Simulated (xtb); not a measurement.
# GFN1-xTB (symmetry threshold 0.1) run of CH7GeSSi (SMILES [SiH3][CH](S)[GeH2])

Aim: the harmonic vibrations of CH7GeSSi. 

The results are computed with xtb 6.7.1.

3 further runs of the same task are left out: 3 set aside as unsound or not needed.

**1. The system as given**

The species is CH7GeSSi (11 atoms), meant as a doublet with charge 0. As SMILES, `[SiH3][CH](S)[GeH2]`. The shape was relaxed beforehand at GFN1-xTB. This is one conformer, not always the lowest.

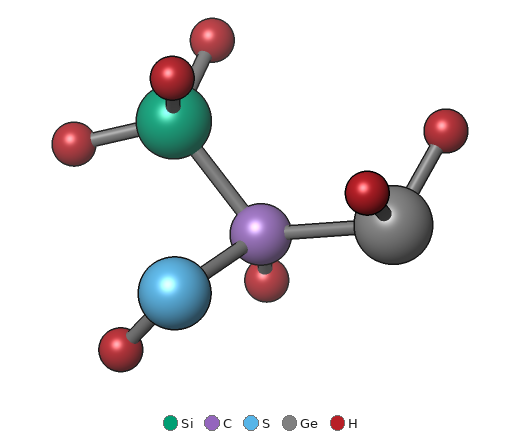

The structure, seen from a chosen angle (silicon teal, carbon purple, sulfur blue, germanium grey, hydrogen red).

**2. Vibrational wavenumbers at GFN1-xTB (symmetry threshold 0.1)**

Input file detailed.inp:

```
$symmetry
   desy=0.1
$end
```

Input file struc.tmol:

```
$coord
     -1.393295071687      2.088449723891     -0.104010525899  si
     -0.384634855406     -1.280024887777      0.577386920118  c
      1.766629364868      0.110983615299      2.936955651110  s
      1.863685698628     -2.981477598606     -1.931016640449  ge
     -3.288954936344      2.114698019762     -2.136996788033  h
     -2.622202867792      3.248269132880      2.048803269797  h
      0.697479015338      3.574889396261     -1.071644788014  h
     -1.669251777666     -2.628816909228      1.460115787453  h
      0.409446959423     -0.270041863209      5.001311366912  h
      4.055541236059     -1.171856964403     -2.292370070000  h
      0.565595029100     -2.805071664872     -4.488515285734  h
$end
```

The run is started by

```sh
$ xtb struc.tmol --gfn 1 --hess -I detailed.inp --uhf 1 | tee xtb.out
```

Log:

```text
* xtb version 6.7.1
[...]
          :  # basis functions                  48          :
[...]
          :  # electrons                        25          :
[...]
          :  Hamiltonian                  GFN1-xTB          :
[...]
          :  net charge                          0          :
          :  unpaired electrons                  1          :
[...]
   *** convergence criteria satisfied after 11 iterations ***
[...]
         ::                     SUMMARY                     ::
         :::::::::::::::::::::::::::::::::::::::::::::::::::::
         :: total energy             -13.051921503108 Eh    ::
         :: gradient norm              0.000052474515 Eh/a0 ::
         :: HOMO-LUMO gap              3.713661091755 eV    ::
         ::.................................................::
         :: SCC energy               -13.139659166388 Eh    ::
         :: -> electrostatic           0.017821414973 Eh    ::
         :: repulsion energy           0.092529633381 Eh    ::
         :: dispersion energy         -0.004791970101 Eh    ::
         :: halogen bond corr.         0.000000000000 Eh    ::
         :: add. restraining           0.000000000000 Eh    ::
         :: total charge               0.000000000000 e     ::
         :::::::::::::::::::::::::::::::::::::::::::::::::::::
[...]
        13        1.0000           -0.3584876              -9.7549 (HOMO)
        14                         -0.2220132              -6.0413 (LUMO)
[...]
 projected vibrational frequencies (cm⁻¹)
eigval :       -0.00    -0.00    -0.00     0.00     0.00     0.00
eigval :       87.99    98.98   142.87   221.69   265.60   360.25
eigval :      472.46   552.43   562.31   589.04   638.14   692.97
eigval :      753.99   794.08   827.24   852.30   905.94   931.88
eigval :      952.49  1051.76  1977.48  2005.13  2087.54  2193.83
eigval :     2219.33  2633.81  2984.02
 reduced masses (amu)
   1: 51.09   2: 60.37   3: 38.54   4: 45.97   5: 31.43   6: 26.81   7: 26.03   8: 16.02
[...]
         ::                  THERMODYNAMIC                  ::
         :::::::::::::::::::::::::::::::::::::::::::::::::::::
         :: total free energy         -13.021412701062 Eh   ::
         ::.................................................::
         :: total energy              -13.051921503119 Eh   ::
         :: zero point energy           0.063459626814 Eh   ::
         :: G(RRHO) w/o ZPVE           -0.032950824758 Eh   ::
         :: G(RRHO) contrib.            0.030508802056 Eh   ::
         :::::::::::::::::::::::::::::::::::::::::::::::::::::
[...]
          | TOTAL ENERGY              -13.051921503119 Eh   |
          | TOTAL ENTHALPY            -12.979669465802 Eh   |
          | TOTAL FREE ENERGY         -13.021412701062 Eh   |
          | GRADIENT NORM               0.000052516629 Eh/α |
[...]
```

Standard error:

```text
normal termination of xtb
```

It also wrote vibspectrum:

```text
$vibrational spectrum
#  mode     symmetry     wave number   IR intensity    selection rules
#                         cm**(-1)      (km*mol⁻¹)        IR
     1                      -0.00         0.00000          -
     2                      -0.00         0.00000          -
     3                      -0.00         0.00000          -
     4                       0.00         0.00000          -
     5                       0.00         0.00000          -
     6                       0.00         0.00000          -
     7        a             87.99         1.43477         YES
     8        a             98.98         0.75943         YES
     9        a            142.87         1.75344         YES
    10        a            221.69        37.28943         YES
    11        a            265.60         5.11408         YES
    12        a            360.25        13.01163         YES
    13        a            472.46         9.03053         YES
    14        a            552.43        52.95624         YES
    15        a            562.31        23.37075         YES
    16        a            589.04       122.45839         YES
    17        a            638.14       221.78962         YES
    18        a            692.97       147.74476         YES
    19        a            753.99        53.06628         YES
    20        a            794.08       364.84766         YES
    21        a            827.24        67.90113         YES
    22        a            852.30       158.94567         YES
    23        a            905.94       441.82562         YES
    24        a            931.88       217.73118         YES
    25        a            952.49       187.32898         YES
    26        a           1051.76        10.46157         YES
    27        a           1977.48       584.31901         YES
    28        a           2005.13       540.53423         YES
    29        a           2087.54       295.55303         YES
    30        a           2193.83       203.63052         YES
    31        a           2219.33       275.46952         YES
    32        a           2633.81       226.02904         YES
    33        a           2984.02        26.88193         YES
$end
```

Run time: 0.64 s. Hardware: 1 thread of INTEL XEON PLATINUM 8581C at 2.10GHz (Emerald Rapids), shared host.

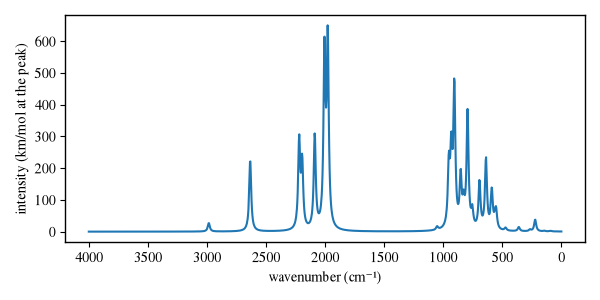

Harmonic infrared spectrum, unscaled, lines broadened by 10 cm⁻¹.

**3. What came out**

At GFN1-xTB (symmetry threshold 0.1):

| quantity | value |
| --- | --- |
| total energy | -13.05192 Eh |
| dipole moment | 3.54 D |
| HOMO energy (partly filled) | -9.75 eV |
| LUMO energy | -6.04 eV |
| dispersion energy | -12.58 kJ/mol |
| lowest harmonic wavenumber | 88 cm⁻¹ |
| highest harmonic wavenumber | 2984 cm⁻¹ |
| zero-point energy | 166.6 kJ/mol |

All 27 modes are real, so the shape is a minimum at this level. Mulliken charges run from -0.10 on C2 to +0.22 on Si1.
